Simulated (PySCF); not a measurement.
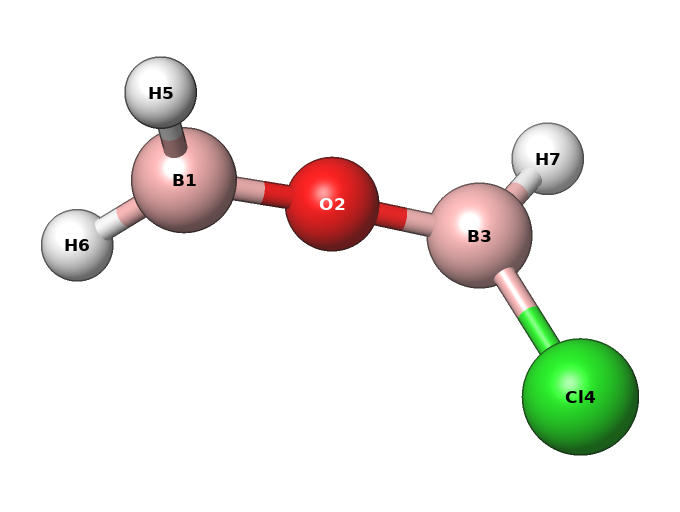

Computed geometry: GFN2-xTB optimisation. No frequency run is at hand to confirm it as a minimum. Properties computed with B3LYP/pcJ-1 indirect spin-spin coupling, non-relativistic, gas phase (PySCF 2.14.0). Isotopes: 11B, 1H, 17O.

Give the spin–spin coupling constants of these pairs, with the number of bonds between them: B1/O2, B1/H5, B1/H6, O2/B3, B3/H7, B1/B3, O2/H7, O2/H5, O2/H6, H5/H6, B1/H7, B3/H5, B3/H6.

```
  pair  bonds apart  J (Hz)
B1, O2            1   −30.4
B1, H5            1   150.0
B1, H6            1   149.8
O2, B3            1   −39.1
B3, H7            1   193.0
B1, B3            2     7.6
O2, H7            2   −13.3
O2, H5            2    −5.9
O2, H6            2    −5.9
H5, H6            2    15.7
B1, H7            3     1.5
B3, H5            3     1.5
B3, H6            3     1.4
```

The geometry is semi-empirical. Around B such bond lengths and angles can be off by a tenth of an ångström or more and by several degrees, and values that hang on the shape move with them.

Run time: the B3LYP/pcJ-1 indirect spin-spin coupling run behind this (7 atoms in its input) took 7.6 s of wall time on one thread (processor not recorded).
